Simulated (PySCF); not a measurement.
**C3H7F3O: geometry relaxation**

C3H7F3O, computed with PBE0-D3(BJ)/def2-SVPD geometry optimisation, gas phase (PySCF 2.14.0).

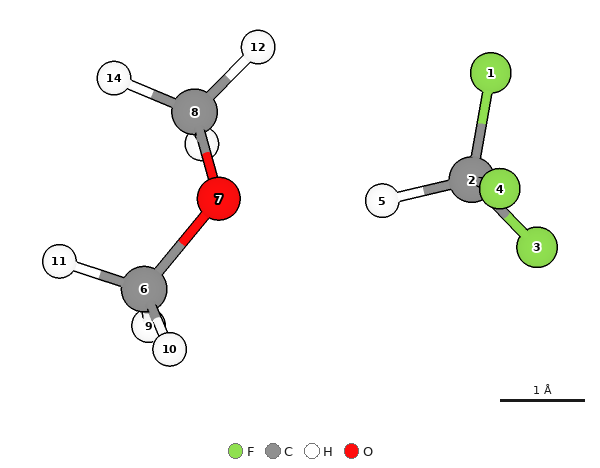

*The input geometry (ball-and-stick view, seen at a tilt; atoms are numbered from 1 in the order of the input).*

Bond lengths as drawn: C–F 1.33 to 1.36 Å, C–H 1.06 to 1.11 Å and C–O 1.40 to 1.41 Å.

**Key numbers**

```json
{"quantity": "outcome", "value": "converged"}
{"quantity": "total energy", "value": "−492.430710 hartree"}
{"quantity": "dipole moment", "value": "3.50 D"}
{"quantity": "point group", "value": "C1"}
{"quantity": "hardware", "value": "1 CPU thread, shared host"}
{"quantity": "wall time", "value": "3 min"}
{"quantity": "peak memory", "value": "0.9 GiB"}
```

**Input file**
```
{"job": {"xc": "PBE0", "basis": "def2-SVPD", "d3": "d3bj", "grid": 2, "kind": "geom", "shake": 0.01}, "charge": 0, "multiplicity": 1, "parts": [{"atoms": "0-4", "charge": 0, "multiplicity": 1}, {"atoms": "5-13", "charge": 0, "multiplicity": 1}]}
F      0.873633    -0.630845     0.661066
C      0.252873    -0.205831    -0.467991
F     -0.883701    -0.907248    -0.618366
F     -0.042480     1.080852    -0.319627
H      0.924205    -0.348380    -1.343604
C      2.453246    -1.136556    -3.983417
O      2.444777    -1.065321    -2.575279
C      3.304128    -1.994635    -1.965527
H      2.111703    -2.118016    -4.307040
H      1.780157    -0.372781    -4.337842
H      3.456955    -0.965065    -4.361602
H      3.205444    -1.854072    -0.878692
H      2.967573    -3.014361    -2.226729
H      4.313177    -1.840285    -2.257599
```

The first line tells a small driver script what to run in PySCF; the rest is the geometry in Å.

Command:
```bash
OMP_NUM_THREADS=1 python <driver script> task.json out
```

**Log**
```
step   0  E = -492.42779620  max force = 0.036031
step   1  E = -492.43057078  max force = 0.006546
step   2  E = -492.43065789  max force = 0.003724
step   3  E = -492.43070221  max force = 0.000748
step   4  E = -492.43071016  max force = 0.000266
optimisation converged
```

**Trajectory as extended XYZ (Å, eV, eV/Å), 5 frames, from step=0 to step=4**
```
14
Properties=species:S:1:pos:R:3:forces:R:3 step=0 energy=-13399.64285
F     0.8736   -0.6309    0.6611   -0.4369   0.1769  -0.5309
C     0.2529   -0.2058   -0.4680    0.5686  -0.4472  -0.1563
F    -0.8837   -0.9073   -0.6184    0.3431   0.3013   0.1898
F    -0.0425    1.0809   -0.3196   -0.2052   0.0451   0.1388
H     0.9242   -0.3484   -1.3436   -0.2745  -0.0728   0.3757
C     2.4533   -1.1366   -3.9834    0.0588  -0.1529   1.0587
O     2.4448   -1.0653   -2.5753    0.0649   0.2070  -0.1332
C     3.3041   -1.9946   -1.9655   -1.8528  -0.1457   0.4653
H     2.1117   -2.1180   -4.3070   -0.1813  -0.4538  -0.2893
H     1.7802   -0.3728   -4.3378   -0.3675   0.4334  -0.3328
H     3.4570   -0.9651   -4.3616    0.5051   0.1347  -0.3251
H     3.2054   -1.8541   -0.8787    0.0763  -0.0680  -0.0968
H     2.9676   -3.0144   -2.2267    0.2557  -0.0976   0.0766
H     4.3132   -1.8403   -2.2576    1.4456   0.1398  -0.4404
14
Properties=species:S:1:pos:R:3:forces:R:3 step=1 energy=-13399.71835
F     1.0836   -0.4507    0.6758    0.1839  -0.0319   0.0919
C     0.3785   -0.0583   -0.3849   -0.3366   0.0803   0.1331
F    -0.8024   -0.6815   -0.3414   -0.0603  -0.0908  -0.0569
F     0.1468    1.2521   -0.2679    0.1134   0.0112  -0.0771
H     0.9067   -0.2982   -1.3134    0.1203   0.0277  -0.1094
C     2.3503   -1.2842   -4.0612   -0.0208   0.0241  -0.1618
O     2.3172   -1.2078   -2.6672   -0.0644   0.0065   0.1057
C     3.1433   -2.1504   -2.0444    0.1373   0.0138  -0.0501
H     2.0138   -2.2748   -4.4203    0.0071   0.0170   0.0172
H     1.6743   -0.5154   -4.4587    0.0248  -0.0270   0.0191
H     3.3686   -1.1002   -4.4526   -0.0244  -0.0055   0.0279
H     3.0555   -2.0192   -0.9606   -0.0297   0.0154   0.0458
H     2.8513   -3.1819   -2.3081   -0.0367  -0.0272  -0.0062
H     4.1997   -2.0039   -2.3367   -0.0140  -0.0135   0.0208
14
Properties=species:S:1:pos:R:3:forces:R:3 step=2 energy=-13399.72072
F     1.0958   -0.4481    0.6725   -0.0538  -0.0135   0.0607
C     0.3745   -0.0603   -0.3835    0.0424   0.0089  -0.1915
F    -0.8044   -0.6914   -0.3468    0.1011   0.0783   0.0672
F     0.1560    1.2533   -0.2798   -0.0566  -0.0523   0.0444
H     0.9125   -0.2938   -1.3132   -0.0194  -0.0246   0.0054
C     2.3440   -1.2826   -4.0592    0.0110  -0.0020  -0.0502
O     2.3110   -1.2098   -2.6625   -0.0117   0.0058   0.0224
C     3.1426   -2.1502   -2.0413    0.0186  -0.0087   0.0022
H     2.0099   -2.2729   -4.4192   -0.0008   0.0030   0.0095
H     1.6685   -0.5144   -4.4552   -0.0007  -0.0006   0.0139
H     3.3625   -1.0971   -4.4470   -0.0070   0.0006   0.0090
H     3.0498   -2.0173   -0.9566   -0.0050  -0.0030   0.0017
H     2.8474   -3.1821   -2.3044   -0.0024  -0.0007   0.0061
H     4.1997   -2.0051   -2.3303   -0.0157   0.0087  -0.0009
14
Properties=species:S:1:pos:R:3:forces:R:3 step=3 energy=-13399.72193
F     1.0955   -0.4461    0.6721    0.0182  -0.0101   0.0169
C     0.3790   -0.0606   -0.3889   -0.0214   0.0135  -0.0385
F    -0.7986   -0.6907   -0.3448    0.0309   0.0116  -0.0023
F     0.1546    1.2513   -0.2825   -0.0061  -0.0075  -0.0064
H     0.9163   -0.2968   -1.3186   -0.0103  -0.0081   0.0198
C     2.3415   -1.2820   -4.0574    0.0067  -0.0035  -0.0191
O     2.3074   -1.2104   -2.6600   -0.0038   0.0008   0.0036
C     3.1405   -2.1500   -2.0390    0.0019  -0.0083   0.0091
H     2.0075   -2.2721   -4.4177   -0.0012   0.0010   0.0047
H     1.6662   -0.5133   -4.4520   -0.0042   0.0027   0.0058
H     3.3602   -1.0961   -4.4437   -0.0027   0.0017   0.0055
H     3.0472   -2.0172   -0.9543   -0.0009  -0.0038  -0.0032
H     2.8460   -3.1824   -2.3018    0.0017   0.0039   0.0047
H     4.1969   -2.0030   -2.3283   -0.0087   0.0062  -0.0006
14
Properties=species:S:1:pos:R:3:forces:R:3 step=4 energy=-13399.72214
F     1.0999   -0.4429    0.6700    0.0122   0.0088   0.0021
C     0.3823   -0.0603   -0.3921   -0.0137   0.0005  -0.0038
F    -0.7934   -0.6923   -0.3456   -0.0036  -0.0061  -0.0022
F     0.1545    1.2510   -0.2890    0.0077  -0.0034  -0.0050
H     0.9190   -0.2998   -1.3206    0.0046   0.0019   0.0018
C     2.3385   -1.2818   -4.0551   -0.0002  -0.0012   0.0027
O     2.3029   -1.2117   -2.6573   -0.0020  -0.0046  -0.0021
C     3.1373   -2.1502   -2.0360   -0.0006  -0.0003   0.0020
H     2.0046   -2.2716   -4.4160   -0.0003   0.0003   0.0000
H     1.6631   -0.5125   -4.4483   -0.0026   0.0007   0.0001
H     3.3575   -1.0953   -4.4397   -0.0005   0.0016   0.0023
H     3.0438   -2.0177   -0.9513   -0.0016  -0.0004  -0.0007
H     2.8448   -3.1831   -2.2984    0.0007   0.0013   0.0006
H     4.1929   -2.0003   -2.3259    0.0000   0.0008   0.0021
```

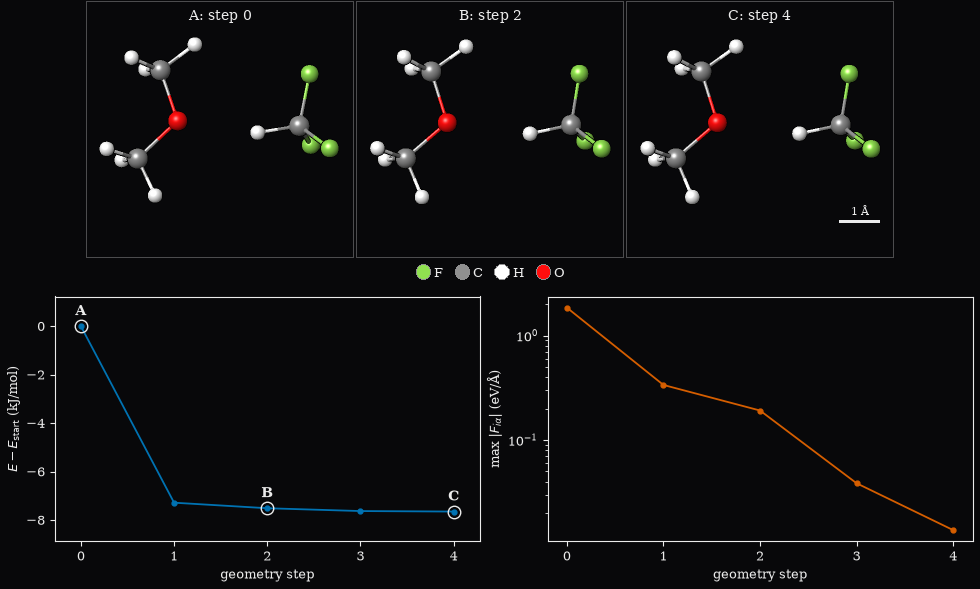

*Frames of the relaxation (ball-and-stick view, seen at a tilt) above the curves, on which the letters mark them (steps are counted from 0).*

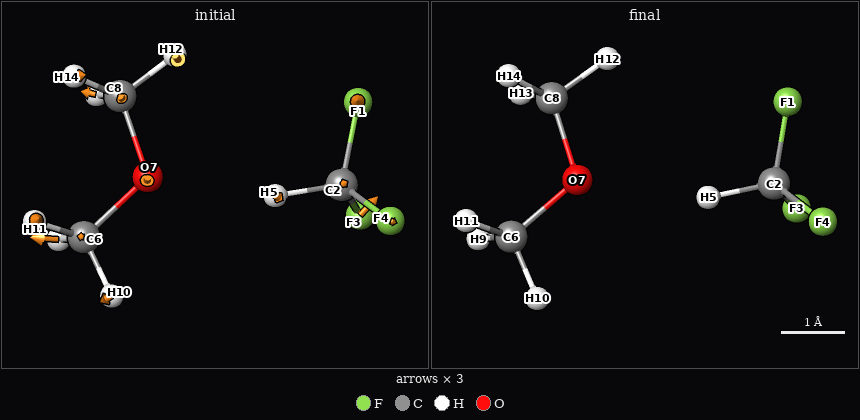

*Before (left) and after (right) the relaxation, at one scale (ball-and-stick view, seen at a tilt). The orange arrows give the displacements, magnified 3 times.*

The largest move after the best rigid fit is that of H9, 0.17 Å. By element the largest moves are H 0.17 Å, F 0.16 Å, O 0.10 Å, C 0.07 Å. Among the contacts that change: C8–H14 1.062 → 1.105 Å, F1–C2 1.357 → 1.338 Å, C6–H11 1.086 → 1.105 Å, C6–H10 1.078 → 1.097 Å. Among the angles that change: O7–C8–H13 108.8° → 111.3°, H13–C8–H14 111.0° → 108.5°. Over 4 geometry steps the energy falls by 7.65 kJ/mol. Largest force component: 1.9 eV/Å at the start, 0.014 eV/Å at the end. (Atoms are counted from 1 in the order of the input.)

Hardware used: one thread of Arm Neoverse N1. The machine was shared with other jobs.
